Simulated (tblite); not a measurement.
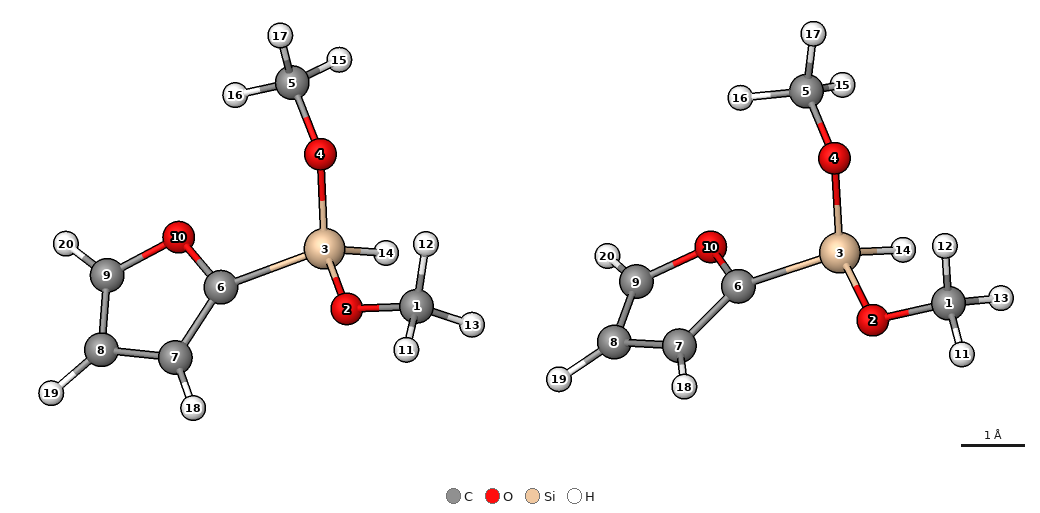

Two geometries of C6H10O3Si, drawn at one scale. One is the start of a relaxation, the other its converged end. A ball-and-stick model, seen at a tilt.

Method: GFN2-xTB geometry optimisation, gas phase (tblite 0.8.0). 

Which geometry has the lower energy?

Answer. The left one is the relaxed one. H18 moves most after the best rigid fit: 0.69 Å. By element the largest moves are H 0.69 Å, O 0.37 Å, C 0.36 Å, Si 0.19 Å. Some distances before and after: O2–Si3 1.684 → 1.613 Å, Si3–O4 1.678 → 1.625 Å, O4–C5 1.428 → 1.399 Å, C6–C7 1.396 → 1.368 Å. Among the angles between lasting bonds that change: Si3–O4–C5 117.5° → 128.5°, C1–O2–Si3 117.9° → 128.2°, O2–Si3–C6 111.0° → 103.6°. Among other motions, torsion angles change about O4–C5 by about 25°, Si3–C6 by about 25°. After 133 geometry steps the energy has fallen by 7.12 kcal/mol. The run took 2.1 s on 1 thread of Arm Neoverse N1, on a shared host.
